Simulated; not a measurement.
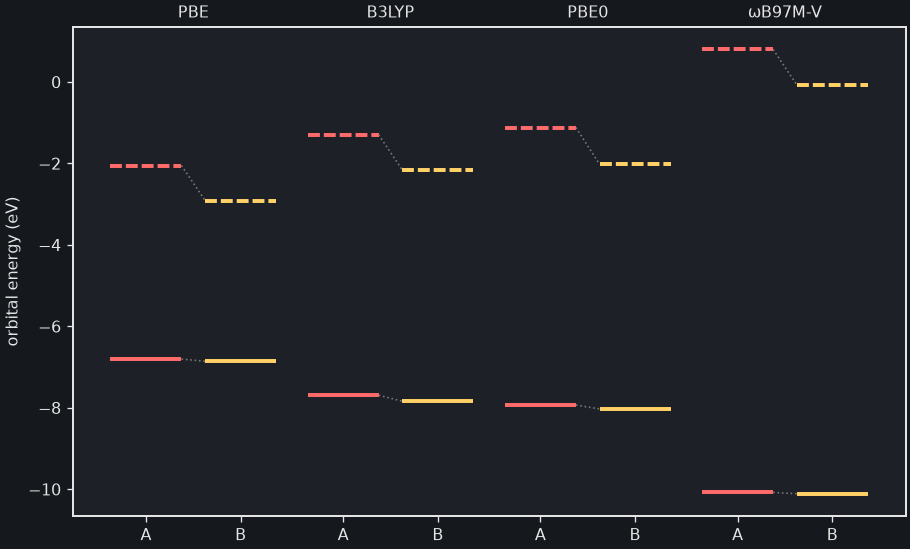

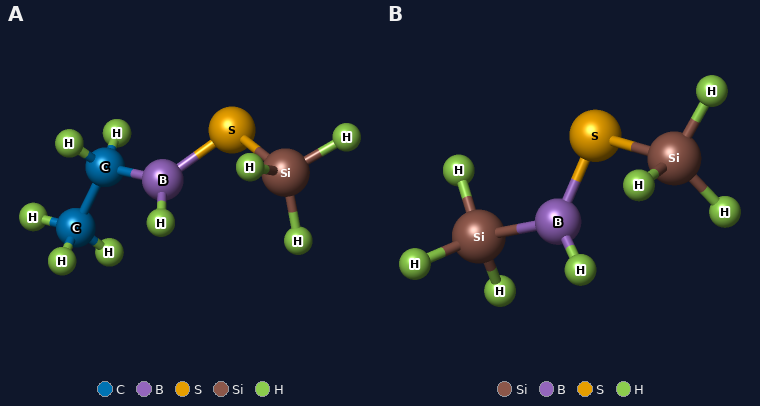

One change: A, C₂H₉BSSi (SMILES CCBS[SiH3]), becomes B, BSi₂H₇S (SMILES [SiH3]BS[SiH3]). C₂H₅ on B is replaced by SiH₃. HOMO (solid) and LUMO (dashed) computed in def2-TZVPP at PBE0-D4/def2-TZVP geometries, both minima by their frequencies, gas phase. Empty levels above zero depend strongly on the basis.

Question: What does the change do to HOMO and LUMO?

Answer: PBE: the HOMO falls by 0.05 eV, the LUMO falls by 0.86 eV, and the separation goes from 4.75 to 3.95 eV. B3LYP: the HOMO falls by 0.15 eV, the LUMO falls by 0.86 eV, and the separation goes from 6.39 to 5.68 eV. PBE0: the HOMO falls by 0.10 eV, the LUMO falls by 0.90 eV, and the separation goes from 6.81 to 6.01 eV. ωB97M-V: the HOMO falls by 0.03 eV, the LUMO falls by 0.87 eV, and the separation goes from 10.88 to 10.04 eV.

Question: Do the functionals agree on the effect?

Answer: They agree on the direction for both levels; the HOMO shift lies between −0.15 and −0.03 eV and the LUMO shift between −0.90 and −0.86 eV, while the separations themselves differ by up to 6.1 eV between functionals.

Known limits of this run: one conformer of each flexible molecule.
